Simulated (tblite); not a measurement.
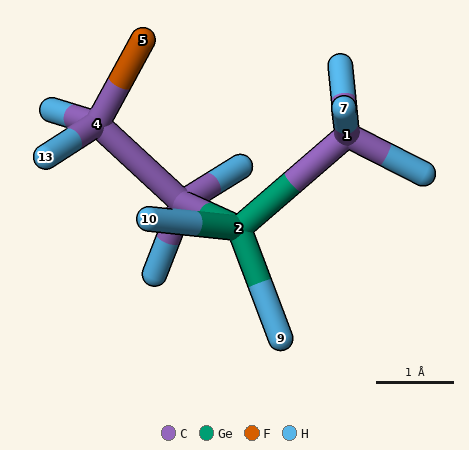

Figure 1. The starting structure (stick view, seen at a tilt; atoms are numbered from 1 in the order of the input). Sticks mark near contacts. Bond lengths as drawn: C–C 1.54 Å, C–F 1.37 Å, C–Ge 1.92 to 1.96 Å, C–H 1.09 to 1.13 Å and Ge–H 1.54 Å.

## Geometry relaxation, with input and output: C$_{3}$H$_{9}$FGe (part 1 of 4)

The run: geometry relaxation of C$_{3}$H$_{9}$FGe. Method and program: GFN2-xTB geometry optimisation, gas phase (tblite 0.8.0).

It belongs to a series of runs on one base structure; here: constitutional isomer.

**What the program printed**
```
step      E/eV     max force
  0    -480.07183    1.793
  1    -480.20810    0.628
  2    -480.25343    0.470
  3    -480.27107    0.369
  4    -480.29060    0.243
  5    -480.29686    0.187
  6    -480.30553    0.338
  7    -480.31417    0.343
  8    -480.32163    0.237
  9    -480.32644    0.213
 10    -480.33018    0.154
 11    -480.33388    0.212
 12    -480.33756    0.191
 13    -480.34034    0.140
 14    -480.34247    0.151
 15    -480.34503    0.168
 16    -480.34867    0.245
 17    -480.35291    0.231
 18    -480.35680    0.203
 19    -480.35973    0.145
 20    -480.36204    0.149
 21    -480.36438    0.152
 22    -480.36632    0.100
 23    -480.36766    0.115
 24    -480.36897    0.108
 25    -480.37041    0.113
 26    -480.37167    0.098
 27    -480.37275    0.080
 28    -480.37363    0.057
 29    -480.37433    0.064
 30    -480.37497    0.062
 31    -480.37566    0.068
 32    -480.37644    0.074
 33    -480.37726    0.057
 34    -480.37801    0.086
 35    -480.37865    0.100
 36    -480.37927    0.092
 37    -480.38015    0.072
 38    -480.38136    0.077
 39    -480.38251    0.078
 40    -480.38338    0.076
 41    -480.38410    0.086
 42    -480.38477    0.069
 43    -480.38557    0.073
 44    -480.38644    0.054
 45    -480.38680    0.049
 46    -480.38716    0.051
 47    -480.38770    0.077
 48    -480.38848    0.109
 49    -480.38923    0.101
 50    -480.38969    0.056
 51    -480.38994    0.038
 52    -480.39021    0.053
 53    -480.39064    0.088
 54    -480.39116    0.105
 55    -480.39164    0.080
 56    -480.39201    0.050
 57    -480.39241    0.065
 58    -480.39301    0.088
 59    -480.39378    0.111
 60    -480.39444    0.089
 61    -480.39488    0.053
 62    -480.39526    0.062
 63    -480.39581    0.095
 64    -480.39646    0.133
 65    -480.39757    0.137
 66    -480.39920    0.130
 67    -480.40036    0.127
 68    -480.40117    0.117
 69    -480.40196    0.099
 70    -480.40249    0.053
 71    -480.40286    0.049
 72    -480.40312    0.064
 73    -480.40359    0.073
 74    -480.40396    0.057
 75    -480.40434    0.056
 76    -480.40470    0.051
 77    -480.40511    0.042
 78    -480.40551    0.056
 79    -480.40569    0.059
 80    -480.40600    0.042
 81    -480.40616    0.038
 82    -480.40647    0.054
 83    -480.40666    0.063
 84    -480.40703    0.065
 85    -480.40727    0.038
 86    -480.40744    0.029
 87    -480.40753    0.028
 88    -480.40763    0.026
 89    -480.40778    0.023
 90    -480.40794    0.036
 91    -480.40806    0.019
 92    -480.40815    0.019
 93    -480.40820    0.018
 94    -480.40826    0.015
 95    -480.40831    0.013
 96    -480.40834    0.011
 97    -480.40836    0.008
```

**Trajectory as extended XYZ (Å, eV, eV/Å), 58 of the 98 frames kept, from step=0 to step=97**
```
14
Properties=species:S:1:pos:R:3:forces:R:3 step=0 energy=-480.07183
C    -1.9885    0.5233   -0.1730   -1.1890   1.1420   0.0330
Ge   -0.6474   -0.8453   -0.1482   -0.0140  -1.0460  -0.2970
C     0.9576   -0.2804    0.8342    0.1870   0.6040   0.3440
C     1.8295    0.3999   -0.2326   -0.1900  -1.7690   0.2220
F     1.0990    1.4455   -0.7258    0.4530   0.2160   0.0230
H    -2.7603    0.3000    0.6204    0.7260   0.4670  -0.8860
H    -2.4994    0.6085   -1.1678    0.3590  -0.0780   0.9970
H    -1.5030    1.5096    0.0379   -0.6070  -0.7700  -0.1320
H    -1.2376   -2.1092    0.4991    0.1910   0.2160  -0.2410
H    -0.1783   -1.2084   -1.5734   -0.1770  -0.0120   0.4550
H     1.4444   -1.1426    1.3071    0.1190   0.4650  -0.1560
H     0.7140    0.4838    1.6149    0.2040  -0.7130  -0.4800
H     1.9472   -0.3342   -1.0680    0.1430   0.5890   0.2950
H     2.8223    0.6488    0.1529   -0.2040   0.6870  -0.1770
14
Properties=species:S:1:pos:R:3:forces:R:3 step=2 energy=-480.25343
C    -2.0142    0.5479   -0.1720    0.2630  -0.2290  -0.0370
Ge   -0.6529   -0.8704   -0.1559   -0.2180   0.0520   0.0130
C     0.9606   -0.2727    0.8396   -0.1990  -0.2830  -0.1680
C     1.8257    0.3597   -0.2212    0.0620   0.0370   0.1050
F     1.1188    1.4459   -0.7228    0.4230  -0.1720   0.1120
H    -2.7426    0.3161    0.5959   -0.1540   0.2330  -0.0110
H    -2.4924    0.6075   -1.1409   -0.1710   0.0580   0.0090
H    -1.5218    1.4905    0.0348   -0.1520   0.1170   0.0360
H    -1.2317   -2.1043    0.4913    0.0490  -0.0800  -0.1030
H    -0.1842   -1.2100   -1.5587   -0.0950  -0.1010   0.1830
H     1.4493   -1.1264    1.3026    0.1970   0.1320   0.0330
H     0.7199    0.4652    1.6036    0.0310  -0.0940   0.0190
H     1.9529   -0.3210   -1.0639    0.1590  -0.0270  -0.1000
H     2.8119    0.6713    0.1455   -0.1960   0.3580  -0.0890
14
Properties=species:S:1:pos:R:3:forces:R:3 step=3 energy=-480.27107
C    -2.0134    0.5475   -0.1726    0.2620  -0.2570  -0.0340
Ge   -0.6581   -0.8735   -0.1570   -0.1340   0.1130   0.0620
C     0.9574   -0.2770    0.8372   -0.1840  -0.2370  -0.1410
C     1.8262    0.3540   -0.2171    0.0730   0.1140  -0.0360
F     1.1302    1.4426   -0.7201    0.2720  -0.0750   0.0540
H    -2.7426    0.3233    0.5915   -0.2320   0.1700   0.0970
H    -2.4945    0.6085   -1.1362   -0.2000   0.0560  -0.1130
H    -1.5279    1.4896    0.0350   -0.0560   0.2070   0.0440
H    -1.2298   -2.1050    0.4880    0.0090  -0.1300  -0.0690
H    -0.1870   -1.2122   -1.5527   -0.0810  -0.1110   0.1100
H     1.4538   -1.1210    1.3025    0.1970   0.0090   0.0640
H     0.7215    0.4603    1.6021   -0.0070  -0.0590   0.0320
H     1.9569   -0.3194   -1.0653    0.1680  -0.0710  -0.0770
H     2.8064    0.6818    0.1425   -0.0870   0.2710   0.0050
14
Properties=species:S:1:pos:R:3:forces:R:3 step=5 energy=-480.29686
C    -2.0072    0.5411   -0.1742   -0.1300   0.0940   0.0150
Ge   -0.6695   -0.8762   -0.1552    0.0410  -0.0080   0.0900
C     0.9476   -0.2910    0.8296    0.1230  -0.0170  -0.0020
C     1.8303    0.3467   -0.2145    0.0600   0.0810  -0.1070
F     1.1566    1.4384   -0.7160   -0.0710   0.1360  -0.1070
H    -2.7516    0.3423    0.5880   -0.1210   0.0790   0.0630
H    -2.5057    0.6120   -1.1328   -0.0770   0.0090  -0.0660
H    -1.5398    1.4959    0.0366    0.0100   0.0800  -0.0150
H    -1.2269   -2.1130    0.4799   -0.0450  -0.1500  -0.0200
H    -0.1953   -1.2213   -1.5392   -0.0620  -0.1060  -0.0110
H     1.4697   -1.1138    1.3049    0.0930  -0.1020   0.0220
H     0.7230    0.4484    1.5996   -0.0600  -0.0680  -0.0260
H     1.9720   -0.3198   -1.0694    0.1730  -0.0690   0.0070
H     2.7961    0.7097    0.1407    0.0670   0.0420   0.1560
14
Properties=species:S:1:pos:R:3:forces:R:3 step=7 energy=-480.31417
C    -2.0147    0.5452   -0.1738   -0.2550   0.2250   0.0450
Ge   -0.6752   -0.8786   -0.1457   -0.0120  -0.0840   0.0090
C     0.9532   -0.3033    0.8232    0.2600   0.1290   0.0140
C     1.8394    0.3505   -0.2210    0.0350   0.0170   0.0460
F     1.1697    1.4462   -0.7230   -0.1080  -0.0300  -0.1090
H    -2.7695    0.3640    0.5910    0.0320   0.0440  -0.0500
H    -2.5208    0.6153   -1.1360    0.0660  -0.0250   0.1000
H    -1.5480    1.5075    0.0358   -0.0300  -0.1010  -0.0790
H    -1.2291   -2.1329    0.4719   -0.0310  -0.0450  -0.0070
H    -0.2076   -1.2382   -1.5302   -0.0670  -0.0630  -0.0160
H     1.4897   -1.1175    1.3080   -0.0110  -0.0190  -0.1010
H     0.7186    0.4333    1.5954   -0.0180  -0.0700  -0.0570
H     1.9998   -0.3258   -1.0715    0.1240   0.1120   0.1070
H     2.7939    0.7336    0.1537    0.0140  -0.0910   0.0970
14
Properties=species:S:1:pos:R:3:forces:R:3 step=9 energy=-480.32644
C    -2.0313    0.5571   -0.1709   -0.0010  -0.0210   0.0340
Ge   -0.6809   -0.8823   -0.1368   -0.0490   0.0130  -0.0340
C     0.9701   -0.3073    0.8175   -0.0050   0.0460  -0.0350
C     1.8496    0.3577   -0.2243    0.0200   0.0110   0.1060
F     1.1734    1.4493   -0.7353   -0.0420  -0.1750  -0.0490
H    -2.7850    0.3836    0.5932   -0.0030   0.0190  -0.0030
H    -2.5307    0.6168   -1.1353    0.0490  -0.0210   0.0650
H    -1.5550    1.5139    0.0308   -0.0130  -0.0460  -0.0660
H    -1.2331   -2.1521    0.4655   -0.0100   0.0480   0.0130
H    -0.2218   -1.2559   -1.5244   -0.0750  -0.0190  -0.0030
H     1.5060   -1.1226    1.3042   -0.0180   0.0290  -0.1520
H     0.7140    0.4186    1.5898    0.0460   0.0050   0.0000
H     2.0302   -0.3241   -1.0669    0.0860   0.1700   0.0950
H     2.7939    0.7470    0.1706    0.0140  -0.0580   0.0300
14
Properties=species:S:1:pos:R:3:forces:R:3 step=10 energy=-480.33018
C    -2.0368    0.5604   -0.1690    0.0970  -0.1170   0.0230
Ge   -0.6836   -0.8831   -0.1350   -0.0310   0.0480  -0.0300
C     0.9756   -0.3068    0.8151   -0.1320  -0.0210  -0.0350
C     1.8531    0.3603   -0.2226    0.0100   0.0190   0.0770
F     1.1726    1.4458   -0.7405   -0.0230  -0.1480  -0.0290
H    -2.7895    0.3896    0.5938   -0.0360   0.0110   0.0360
H    -2.5320    0.6166   -1.1334    0.0110  -0.0190   0.0090
H    -1.5572    1.5143    0.0275    0.0100   0.0100  -0.0420
H    -1.2347   -2.1564    0.4642   -0.0040   0.0680   0.0210
H    -0.2279   -1.2616   -1.5232   -0.0750  -0.0060  -0.0050
H     1.5100   -1.1236    1.2989   -0.0060   0.0150  -0.1360
H     0.7137    0.4145    1.5881    0.0570   0.0350   0.0320
H     2.0414   -0.3189   -1.0628    0.0870   0.1100   0.0440
H     2.7946    0.7486    0.1767    0.0340  -0.0030   0.0350
14
Properties=species:S:1:pos:R:3:forces:R:3 step=12 energy=-480.33756
C    -2.0430    0.5612   -0.1639    0.1120  -0.1160  -0.0030
Ge   -0.6903   -0.8830   -0.1334    0.0220   0.0370  -0.0140
C     0.9781   -0.3071    0.8088   -0.1780  -0.0690  -0.0020
C     1.8605    0.3653   -0.2151   -0.0070   0.0050  -0.0230
F     1.1697    1.4313   -0.7528   -0.0100   0.0110  -0.0070
H    -2.7999    0.4026    0.5968   -0.0160  -0.0080   0.0530
H    -2.5340    0.6146   -1.1287   -0.0330  -0.0390  -0.0490
H    -1.5611    1.5154    0.0183    0.0390   0.0420   0.0040
H    -1.2380   -2.1604    0.4628    0.0020   0.0920   0.0430
H    -0.2452   -1.2732   -1.5208   -0.0620   0.0200  -0.0250
H     1.5177   -1.1251    1.2800   -0.0130  -0.0490  -0.0620
H     0.7169    0.4079    1.5868    0.0450   0.0400   0.0650
H     2.0700   -0.3034   -1.0526    0.0920  -0.0670  -0.0480
H     2.7979    0.7535    0.1917    0.0070   0.1000   0.0670
14
Properties=species:S:1:pos:R:3:forces:R:3 step=14 energy=-480.34247
C    -2.0429    0.5573   -0.1604   -0.0260   0.0440  -0.0230
Ge   -0.6943   -0.8821   -0.1337    0.0250  -0.0110  -0.0140
C     0.9717   -0.3102    0.8043    0.0430   0.0130   0.0100
C     1.8652    0.3678   -0.2104   -0.0110  -0.0180  -0.0570
F     1.1679    1.4214   -0.7620    0.0090   0.0750  -0.0040
H    -2.8065    0.4119    0.6006    0.0750  -0.0240   0.0000
H    -2.5367    0.6103   -1.1265   -0.0090  -0.0570  -0.0020
H    -1.5624    1.5168    0.0116    0.0250  -0.0270   0.0110
H    -1.2401   -2.1571    0.4645   -0.0020   0.0760   0.0640
H    -0.2617   -1.2803   -1.5204   -0.0410   0.0330  -0.0460
H     1.5217   -1.1288    1.2623   -0.0620  -0.0740  -0.0110
H     0.7221    0.4044    1.5891    0.0200  -0.0260   0.0270
H     2.0966   -0.2957   -1.0475    0.0600  -0.0970  -0.0090
H     2.7987    0.7638    0.2063   -0.1060   0.0930   0.0540
14
Properties=species:S:1:pos:R:3:forces:R:3 step=15 energy=-480.34503
C    -2.0424    0.5556   -0.1596   -0.0760   0.1030  -0.0280
Ge   -0.6953   -0.8815   -0.1345    0.0120  -0.0150  -0.0150
C     0.9684   -0.3118    0.8025    0.1530   0.0530  -0.0020
C     1.8669    0.3685   -0.2100   -0.0060  -0.0150  -0.0400
F     1.1673    1.4189   -0.7662    0.0260   0.0520  -0.0090
H    -2.8072    0.4151    0.6028    0.1060  -0.0290  -0.0220
H    -2.5383    0.6064   -1.1259    0.0040  -0.0530   0.0240
H    -1.5619    1.5169    0.0090    0.0120  -0.0530   0.0030
H    -1.2410   -2.1524    0.4675   -0.0070   0.0510   0.0720
H    -0.2708   -1.2821   -1.5218   -0.0280   0.0330  -0.0510
H     1.5214   -1.1329    1.2534   -0.0820  -0.0670   0.0060
H     0.7255    0.4026    1.5916    0.0120  -0.0670  -0.0070
H     2.1107   -0.2954   -1.0457    0.0270  -0.0570   0.0410
H     2.7959    0.7717    0.2147   -0.1530   0.0650   0.0270
14
Properties=species:S:1:pos:R:3:forces:R:3 step=17 energy=-480.35291
C    -2.0435    0.5549   -0.1590   -0.0720   0.1060  -0.0300
Ge   -0.6973   -0.8788   -0.1377   -0.0140   0.0200  -0.0120
C     0.9672   -0.3141    0.7960    0.2220   0.0410  -0.0510
C     1.8722    0.3714   -0.2110    0.0210   0.0220   0.0390
F     1.1666    1.4131   -0.7803    0.0560  -0.0550  -0.0410
H    -2.8035    0.4223    0.6095    0.1030  -0.0340  -0.0250
H    -2.5437    0.5908   -1.1239   -0.0050  -0.0030   0.0390
H    -1.5586    1.5153    0.0008   -0.0170  -0.0330  -0.0260
H    -1.2448   -2.1346    0.4828   -0.0140  -0.0190   0.0810
H    -0.3009   -1.2856   -1.5304    0.0060   0.0250  -0.0360
H     1.5148   -1.1506    1.2261   -0.0740  -0.0280   0.0410
H     0.7371    0.3927    1.5988    0.0030  -0.1350  -0.0770
H     2.1560   -0.2974   -1.0366   -0.0710   0.0850   0.1480
H     2.7778    0.8001    0.2428   -0.1440   0.0080  -0.0510
14
Properties=species:S:1:pos:R:3:forces:R:3 step=19 energy=-480.35973
C    -2.0479    0.5591   -0.1600    0.0460  -0.0210  -0.0160
Ge   -0.7000   -0.8748   -0.1402    0.0030   0.0250  -0.0040
C     0.9768   -0.3165    0.7863   -0.0230  -0.0830  -0.0420
C     1.8792    0.3764   -0.2098    0.0100   0.0480   0.0590
F     1.1693    1.4049   -0.7971    0.0120  -0.0760  -0.0720
H    -2.7968    0.4285    0.6154    0.0270  -0.0290   0.0290
H    -2.5508    0.5777   -1.1210   -0.0500   0.0510  -0.0120
H    -1.5571    1.5145   -0.0086   -0.0180   0.0650  -0.0430
H    -1.2492   -2.1216    0.5007    0.0060  -0.0150   0.0570
H    -0.3286   -1.2888   -1.5393    0.0210   0.0180  -0.0020
H     1.5071   -1.1688    1.2042    0.0030  -0.0200   0.0450
H     0.7473    0.3747    1.6005   -0.0070  -0.0930  -0.0470
H     2.1949   -0.2941   -1.0198   -0.0710   0.0900   0.0890
H     2.7554    0.8282    0.2665    0.0410   0.0400  -0.0420
14
Properties=species:S:1:pos:R:3:forces:R:3 step=20 energy=-480.36204
C    -2.0501    0.5611   -0.1602    0.0690  -0.0440  -0.0120
Ge   -0.7021   -0.8732   -0.1407    0.0130   0.0010  -0.0080
C     0.9810   -0.3199    0.7807   -0.1050  -0.1050  -0.0120
C     1.8832    0.3798   -0.2072   -0.0010   0.0430   0.0400
F     1.1714    1.3988   -0.8067   -0.0220  -0.0480  -0.0680
H    -2.7953    0.4328    0.6183    0.0140  -0.0270   0.0390
H    -2.5556    0.5741   -1.1194   -0.0580   0.0580  -0.0220
H    -1.5583    1.5162   -0.0142   -0.0160   0.0830  -0.0440
H    -1.2511   -2.1188    0.5081    0.0180   0.0100   0.0420
H    -0.3407   -1.2917   -1.5417    0.0240   0.0180   0.0070
H     1.5062   -1.1761    1.1956    0.0300  -0.0320   0.0360
H     0.7509    0.3638    1.5993   -0.0220  -0.0580  -0.0090
H     2.2117   -0.2889   -1.0102   -0.0370   0.0420   0.0300
H     2.7480    0.8415    0.2762    0.0940   0.0590  -0.0200
14
Properties=species:S:1:pos:R:3:forces:R:3 step=22 energy=-480.36632
C    -2.0523    0.5643   -0.1611    0.0280  -0.0020  -0.0100
Ge   -0.7070   -0.8709   -0.1429    0.0090  -0.0440  -0.0230
C     0.9847   -0.3328    0.7678   -0.0670  -0.0370   0.0460
C     1.8927    0.3889   -0.1989   -0.0160   0.0010  -0.0060
F     1.1745    1.3816   -0.8329   -0.0660  -0.0070  -0.0180
H    -2.7903    0.4423    0.6267    0.0370  -0.0180   0.0190
H    -2.5696    0.5682   -1.1155   -0.0370   0.0510   0.0090
H    -1.5623    1.5236   -0.0304   -0.0220   0.0500  -0.0420
H    -1.2541   -2.1097    0.5274    0.0340   0.0440   0.0100
H    -0.3693   -1.2980   -1.5467    0.0370   0.0060   0.0090
H     1.5061   -1.1953    1.1748    0.0450  -0.0340  -0.0010
H     0.7581    0.3354    1.5974   -0.0760  -0.0130   0.0630
H     2.2531   -0.2754   -0.9870    0.0350  -0.0370  -0.0440
H     2.7350    0.8773    0.2993    0.0580   0.0380  -0.0110
```

Time and hardware: the GFN2-xTB geometry optimisation behind this (14 atoms in its input) took 0.81 s on one thread of Arm Neoverse N1, with a peak memory of 0.18 GiB. The host was shared with other jobs.
